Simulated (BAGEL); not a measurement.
# CH4S2 (SMILES CSS): a first try and a second

Aim: a single-point energy of CH4S2 at HF/aug-cc-pVDZ (DC, density fitting with cc-pvdz-jkfit).

The results are computed with BAGEL 1.2.2.

### Step 1. The molecule

CH4S2: 7 atoms, total charge 0, spin state singlet. As SMILES, `CSS`. The shape is that of a PBE0-D4/def2-TZVP optimisation.

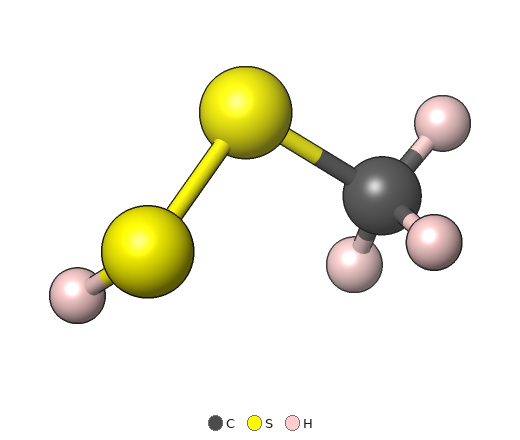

The structure, seen from a chosen angle (carbon dark grey, sulfur yellow, hydrogen pink).

### Step 2. Try one

The input, input.json:

```json
{ "bagel" : [

{
  "title" : "molecule",
  "basis" : "aug-cc-pvdz.json",
  "df_basis" : "cc-pvdz-jkfit",
  "angstrom" : true,
  "geometry" : [
    { "atom" : "C", "xyz" : [   -0.757700,    0.531000,   -0.254500 ] },
    { "atom" : "S", "xyz" : [    0.410700,    0.313400,    1.100600 ] },
    { "atom" : "S", "xyz" : [    1.938900,   -0.712100,    0.227800 ] },
    { "atom" : "H", "xyz" : [   -1.170500,   -0.425600,   -0.574100 ] },
    { "atom" : "H", "xyz" : [   -0.285300,    1.039300,   -1.094100 ] },
    { "atom" : "H", "xyz" : [   -1.562500,    1.156200,    0.139800 ] },
    { "atom" : "H", "xyz" : [    1.487600,   -1.970200,    0.408600 ] }
  ]
},
{ "title" : "hf" },
{ "title" : "dhf", "gaunt" : false, "breit" : false, "maxiter" : 3 }

]}
```

The basis set aug-cc-pVDZ is read from a file made from the Basis Set Exchange's data (not shown).

On the command line:

```
$ BAGEL_NUM_THREADS=1 BAGEL input.json > input.out
```

Standard output:

```text
* using 1 threads per process

  ===============================================================
  ===============================================================

  *** Geometry ***

  { "atom" : "C", "xyz" : [     -1.431845,      1.003445,     -0.480935 ] },
  { "atom" : "S", "xyz" : [      0.776111,      0.592240,      2.079833 ] },
  { "atom" : "S", "xyz" : [      3.663990,     -1.345674,      0.430480 ] },
  { "atom" : "H", "xyz" : [     -2.211924,     -0.804267,     -1.084892 ] },
  { "atom" : "H", "xyz" : [     -0.539139,      1.963992,     -2.067549 ] },
  { "atom" : "H", "xyz" : [     -2.952697,      2.184901,      0.264184 ] },
  { "atom" : "H", "xyz" : [      2.811157,     -3.723138,      0.772142 ] },

  Number of auxiliary basis functions:      386

  Since a DF basis is specified, we compute 2- and 3-index integrals:
    o Being stored without compression. Storage requirement is 0.039 GB

  Number of basis functions:      113
  Number of electrons      :       42

    * METHOD: MOLECULE                             0.24

  *** RHF ***

  === Nuclear Repulsion ===
   150.1456124307

      * DIIS with orbital gradients will be used.

  === RHF iteration (aug-cc-pvdz.json) ===
      0       -835.11310216          0.01423519           0.07
      1       -835.23037139          0.00869299           0.07
      2       -835.26348223          0.00149950           0.07
      3       -835.26560208          0.00027327           0.07
      4       -835.26567566          0.00008519           0.07
      5       -835.26568508          0.00002542           0.07
      6       -835.26568584          0.00000969           0.07
      7       -835.26568596          0.00000346           0.07
      8       -835.26568598          0.00000155           0.07
      9       -835.26568599          0.00000051           0.07
     10       -835.26568599          0.00000019           0.07
     11       -835.26568599          0.00000007           0.07
     12       -835.26568599          0.00000003           0.07
     13       -835.26568599          0.00000001           0.07
    * SCF iteration converged.

    * Permanent dipole moment:
           (    0.610526,     0.208819,     0.418178) a.u.

    * METHOD: HF                                   1.19

  *** Geometry (Relativistic) ***

  *** Dirac HF ***

  === Nuclear Repulsion ===
   150.1456124307

      * DIIS with orbital gradients will be used.

  === Dirac RHF iteration (aug-cc-pvdz.json, RKB) ===
      0       -837.48592204          0.00022381           8.71
      1       -837.48590642          0.00000884           7.88
      2       -837.48590956          0.00000436           7.38
  ERROR: EXCEPTION RAISED:  Max iteration reached in Dirac--Hartree--Fock SCF
```

It took 36 s on 1 thread of Intel Xeon Platinum 8259CL at 2.50GHz (Skylake/Cascade Lake), shared host; peak memory 0.95 GiB.

### Step 3. What went wrong

No converged result was reached.

The log says `ERROR: EXCEPTION RAISED:  Max iteration reached in Dirac--Hartree--Fock SCF`. The cause is that the iteration cap is too low for convergence. To mend it: SCF iteration cap at its default in place of 3.

### Step 4. Try two

The input, job.json:

```json
{ "bagel" : [

{
  "title" : "molecule",
  "basis" : "aug-cc-pvdz.json",
  "df_basis" : "cc-pvdz-jkfit",
  "angstrom" : "true",
  "geometry" : [
    { "atom" : "C", "xyz" : [   -0.757700,    0.531000,   -0.254500 ] },
    { "atom" : "S", "xyz" : [    0.410700,    0.313400,    1.100600 ] },
    { "atom" : "S", "xyz" : [    1.938900,   -0.712100,    0.227800 ] },
    { "atom" : "H", "xyz" : [   -1.170500,   -0.425600,   -0.574100 ] },
    { "atom" : "H", "xyz" : [   -0.285300,    1.039300,   -1.094100 ] },
    { "atom" : "H", "xyz" : [   -1.562500,    1.156200,    0.139800 ] },
    { "atom" : "H", "xyz" : [    1.487600,   -1.970200,    0.408600 ] }
  ]
},
{
  "title" : "hf"
},
{
  "title" : "dhf",
  "gaunt" : "false",
  "breit" : "false"
}

]}
```

The basis set aug-cc-pVDZ is read from a file made from the Basis Set Exchange's data (not shown).

On the command line:

```
$ BAGEL_NUM_THREADS=1 BAGEL job.json > job.out
```

Standard output:

```text
* using 1 threads per process

  ===============================================================
  ===============================================================

  *** Geometry ***

  { "atom" : "C", "xyz" : [     -1.431845,      1.003445,     -0.480935 ] },
  { "atom" : "S", "xyz" : [      0.776111,      0.592240,      2.079833 ] },
  { "atom" : "S", "xyz" : [      3.663990,     -1.345674,      0.430480 ] },
  { "atom" : "H", "xyz" : [     -2.211924,     -0.804267,     -1.084892 ] },
  { "atom" : "H", "xyz" : [     -0.539139,      1.963992,     -2.067549 ] },
  { "atom" : "H", "xyz" : [     -2.952697,      2.184901,      0.264184 ] },
  { "atom" : "H", "xyz" : [      2.811157,     -3.723138,      0.772142 ] },

  Number of auxiliary basis functions:      386

  Since a DF basis is specified, we compute 2- and 3-index integrals:
    o Being stored without compression. Storage requirement is 0.039 GB

  Number of basis functions:      113
  Number of electrons      :       42

    * METHOD: MOLECULE                             0.24

  *** RHF ***

  === Nuclear Repulsion ===
   150.1456124307

      * DIIS with orbital gradients will be used.

  === RHF iteration (aug-cc-pvdz.json) ===
      0       -835.11310216          0.01423519           0.08
      1       -835.23037139          0.00869299           0.08
      2       -835.26348223          0.00149950           0.08
      3       -835.26560208          0.00027327           0.08
      4       -835.26567566          0.00008519           0.08
      5       -835.26568508          0.00002542           0.08
      6       -835.26568584          0.00000969           0.08
      7       -835.26568596          0.00000346           0.08
      8       -835.26568598          0.00000155           0.08
      9       -835.26568599          0.00000051           0.08
     10       -835.26568599          0.00000019           0.11
     11       -835.26568599          0.00000007           0.08
     12       -835.26568599          0.00000003           0.08
     13       -835.26568599          0.00000001           0.08
    * SCF iteration converged.

    * Permanent dipole moment:
           (    0.610526,     0.208819,     0.418178) a.u.

    * METHOD: HF                                   1.33

  *** Geometry (Relativistic) ***

  *** Dirac HF ***

  === Nuclear Repulsion ===
   150.1456124307

      * DIIS with orbital gradients will be used.

  === Dirac RHF iteration (aug-cc-pvdz.json, RKB) ===
      0       -837.48592204          0.00022381           7.74
      1       -837.48590642          0.00000884           8.81
      2       -837.48590956          0.00000436           8.08
      3       -837.48591023          0.00000189           7.46
      4       -837.48591059          0.00000056           7.61
      5       -837.48591061          0.00000026           7.58
      6       -837.48591062          0.00000007           7.54
      7       -837.48591062          0.00000003           8.34
      8       -837.48591062          0.00000001           8.97
    * SCF iteration converged.

    * Permanent dipole moment: Dirac Hartree-Fock
           (    0.606795,     0.205010,     0.415138) a.u.

    * METHOD: DHF                                 82.06

  ===============================================================
```

Wall time 84 s (1 thread of Intel Xeon Platinum 8259CL at 2.50GHz (Skylake/Cascade Lake), shared host); peak memory 0.98 GiB.

### Step 5. Outcome

Level: HF/aug-cc-pVDZ (DC, density fitting with cc-pvdz-jkfit).

| quantity | value |
| --- | --- |
| total energy | -837.48591 Eh |
| dipole moment | 1.94 D |
